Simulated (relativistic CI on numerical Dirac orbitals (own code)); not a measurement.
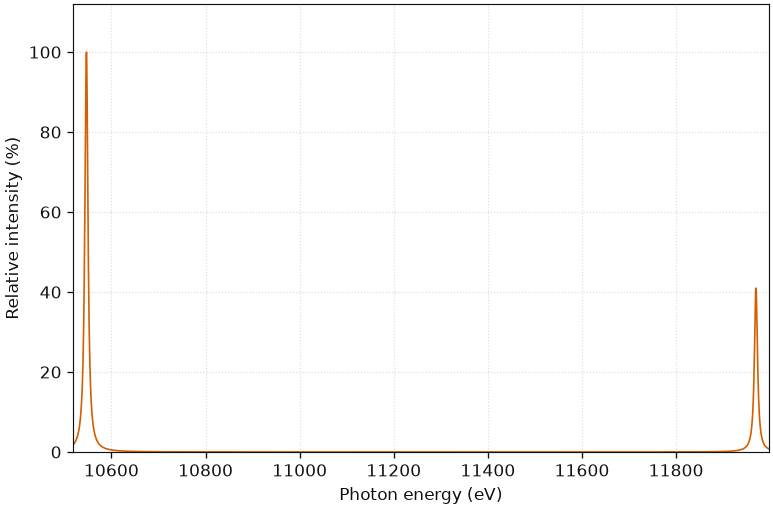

L₂,₃ X-ray absorption of Re⁷⁺, [Xe] 4f¹⁴, in a field of Oh symmetry with 10Dq = 10,000 cm⁻¹. Multiplet model: relativistic Dirac–Coulomb–Breit theory, one configuration a step, Slater integrals scaled by 0.7, 300 K, Voigt broadening (Lorentzian 7.5 eV, Gaussian 1 eV full widths), computed with a radial Dirac CI code.

### What does the spectrum show?

The main maxima lie at 10546.8 eV (100) and 11969.7 eV (41), heights in % of the largest; the centroid is at 10957.9 eV. The lower edge holds 0.71 of the intensity (branching ratio, edges parted at 11258 eV), and the core spin-orbit splitting of the orbitals is 1450 eV. The ground state has S = 0.00.

Caveat: free-ion energies, so absolute edge positions are off by a few eV from solids.
